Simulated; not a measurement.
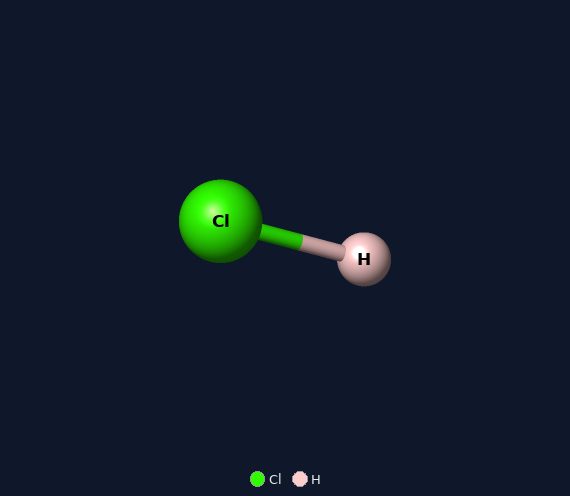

A ball-and-stick model of a molecule.

Computed geometry: PBE0-D4/def2-TZVP optimisation.

**Count the atoms of each element.**

HCl, 2 atoms: 1 hydrogen and 1 chlorine.

**What is the point group of this geometry?**

C∞v.

**How many bonds of each kind are drawn?**

1 Cl–H. Sticks follow a distance rule.

Run time: the PBE0-D4/def2-TZVP relaxation behind this (2 atoms in its input) needed 0.45 s of wall time on 4 threads (processor not recorded). The program was a development build.
